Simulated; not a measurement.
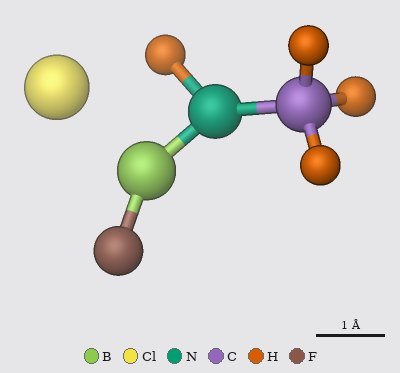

CH₄BClFN (coarse preliminary run), before the saddle-point search. A ball-and-stick model, seen at a tilt.

The reaction that was planned forms Cl2–H5 and breaks B1–Cl2, N3–H5 (atoms numbered from 1 in input order).

Method: RKS PBE0-D4/def2-SVP.

Input
```yaml
crystal:
  periodic: [false, false, false]
  atoms:
    - {symbol: B, position_ang: [-0.929374, -0.744197, 0.615305]}
    - {symbol: Cl, position_ang: [-0.552925, -2.782748, -0.020567]}
    - {symbol: N, position_ang: [0.061302, -0.162676, -0.081720]}
    - {symbol: C, position_ang: [0.623248, 1.131212, -0.307442]}
    - {symbol: H, position_ang: [0.378262, -1.378753, -0.530830]}
    - {symbol: F, position_ang: [-1.916317, -0.536145, 1.436285]}
    - {symbol: H, position_ang: [1.664706, 1.182971, 0.050334]}
    - {symbol: H, position_ang: [0.046844, 1.908061, 0.219210]}
    - {symbol: H, position_ang: [0.624254, 1.382175, -1.380576]}
basis:
  gaussian: {orbitals: def2-SVP}
hamiltonian: {xc: pbe0, dispersion: d4}
saddle:
  f_tol: 0.04
  max_steps: 70
  order_check: false
  mode_guess:
    - [-0.1736, 0.9401, 0.2933]
    - [0.7026, -0.1426, -0.5831]
    - [-0.2375, 0.9112, 0.3365]
    - [0.0000, 0.0000, 0.0000]
    - [-0.2915, -1.7088, -0.0467]
    - [0.0000, 0.0000, 0.0000]
    - [0.0000, 0.0000, 0.0000]
    - [0.0000, 0.0000, 0.0000]
    - [0.0000, 0.0000, 0.0000]
```

### Where does the saddle-point search end?

The largest moves after the best rigid fit, 0.32 Å, are those of Cl2 and F6. By element the largest moves are F 0.32 Å, Cl 0.32 Å, H 0.28 Å, B 0.23 Å, N 0.23 Å, C 0.05 Å. Among the contacts that change: B1–Cl2 2.168 → 2.511 Å, Cl2–H5 1.760 → 1.455 Å, N3–H5 1.335 → 1.458 Å, B1–N3 1.344 → 1.286 Å. New bonds form: Cl2–H5 (1.76 → 1.45 Å). Among the angles between lasting bonds that change: N3–B1–F6 144.9° → 168.0°, B1–N3–C4 139.8° → 148.5°. The search converged after 18 steps with a largest force component of 0.0032 eV/Å and a curvature of −8.00 eV/Å² along the mode that it followed.

The structure at the end:

```xyz
9

B    -1.0231   -0.5539    0.7058
Cl   -0.2913   -2.7773   -0.2043
N    -0.0597   -0.0197    0.0431
C     0.6553    1.1557   -0.3282
H     0.1700   -1.4053   -0.3489
F    -2.0367   -0.8349    1.4465
H     1.7126    1.0788   -0.0275
H     0.2370    2.0632    0.1348
H     0.6360    1.2933   -1.4213
```

After the run, drawn alike:

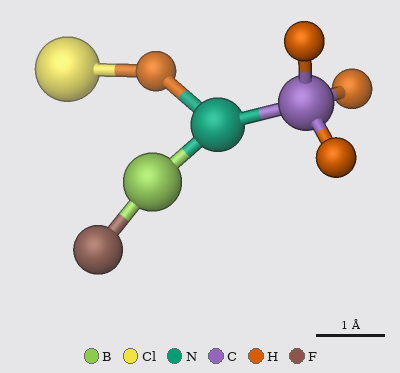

Run time: the run behind this (9 atoms in its input) took 65 s of wall time on 4 threads (processor not recorded). The program was a development build.
